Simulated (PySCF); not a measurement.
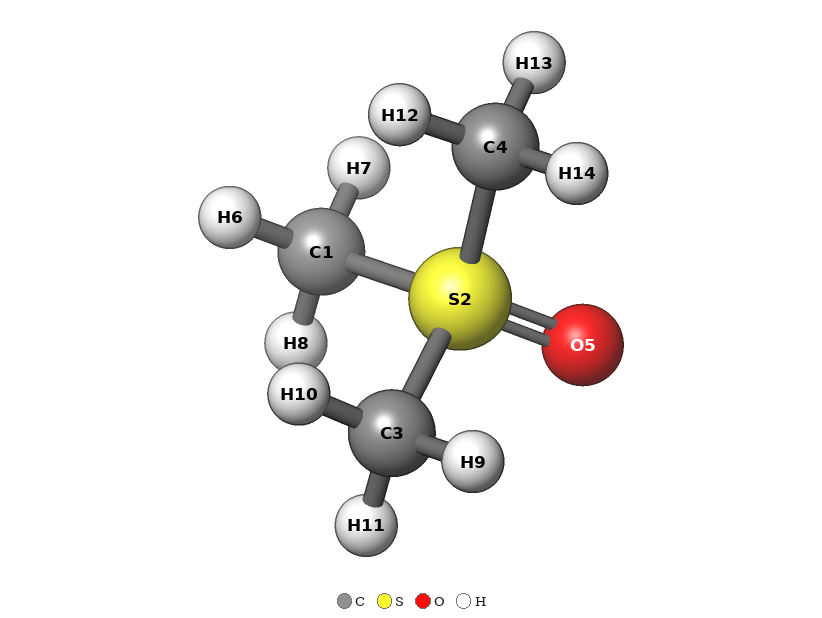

State: charge +1, singlet. The geometry was computed by an optimisation with GFN2-xTB. No frequency run is at hand to confirm it as a minimum. Method: delta-SCF UKS SCAN, pcX-2 on the ionised atom, pcseg-1 elsewhere, spin-free X2C (PySCF 2.14.0).

Give the core-electron binding energies (to vacuum; p and d levels without spin–orbit splitting) of C1 1s, S2 1s, S2 2p, O5 1s.

```tsv
atom	level	binding energy (eV)
C1	1s	297.0
S2	1s	2487.9
S2	2p	179.8
O5	1s	543.1
```

Run time: the PySCF run behind this (14 atoms in its input) took 35 s of wall time on one thread (processor not recorded).
